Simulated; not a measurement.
C7H5Cl3Ti

Input file:

```
crystal:
  periodic: [false, false, false]
  atoms:
    - {symbol: Ti, position_ang: [-0.229542, 0.490470, -1.317213]}
    - {symbol: C, position_ang: [0.273237, -0.567087, 0.712284]}
    - {symbol: C, position_ang: [0.897038, -1.840720, 0.663253]}
    - {symbol: C, position_ang: [1.428004, -2.930025, 0.637109]}
    - {symbol: C, position_ang: [-1.132213, -0.315335, 0.698531]}
    - {symbol: C, position_ang: [-1.323867, 1.078702, 0.676562]}
    - {symbol: C, position_ang: [-0.048025, 1.703369, 0.684016]}
    - {symbol: C, position_ang: [0.935686, 0.696576, 0.715131]}
    - {symbol: H, position_ang: [1.899671, -3.895111, 0.602619]}
    - {symbol: H, position_ang: [-1.904607, -1.079906, 0.660666]}
    - {symbol: H, position_ang: [-2.281807, 1.591188, 0.608695]}
    - {symbol: H, position_ang: [0.135759, 2.774747, 0.622417]}
    - {symbol: H, position_ang: [2.013546, 0.838302, 0.692510]}
    - {symbol: Cl, position_ang: [1.783147, 0.436077, -2.201163]}
    - {symbol: Cl, position_ang: [-1.184211, 2.248209, -2.238116]}
    - {symbol: Cl, position_ang: [-1.261805, -1.229454, -2.217311]}
basis:
  gaussian: {orbitals: def2-TZVP, initial_orbitals: start.molden}
hamiltonian: {xc: pbe0, dispersion: d4}
scf: {omitted_lower_state_checks: [starts]}
output: {forces: true, orbitals: {seedname: orbitals}}
```

Run with:

```sh
dft run in.yaml --threads 4 --pin off --events-out ev --progress --plain --max-ram 6963MiB
```

Geometry: PBE0-D4/def2-SVP; not at a stationary point (largest force 0.9 eV/Å).

The calculation used RKS PBE0-D4/def2-TZVP.

What can the converged electron density and electron localisation function tell about the bonding?

Answer. C–C (1.21 Å): the density is about 2.8 e/Å³ at the midpoint; the ELF peaks at about 0.85 between the atoms (a short, multiple covalent bond).
C–H (1.07 Å): ρ at the midpoint is about 2.1 e/Å³; the ELF climbs to about 1 towards the hydrogen, as it does in any bond to H; a covalent bond by its length.

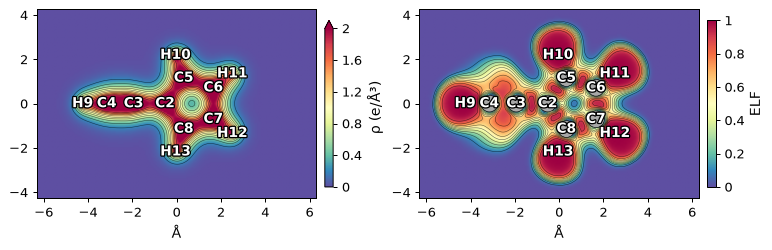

Computed electron density and electron localisation function on the plane of atoms C2, C8 and H13, in this order. Grey discs cover the atomic cores in the ELF map. 

Cost: the PBE0-D4/def2-TZVP single point behind this (16 atoms in its input) took 33 s on 4 threads of Arm Neoverse V2. The host was shared, and the program was a development build.
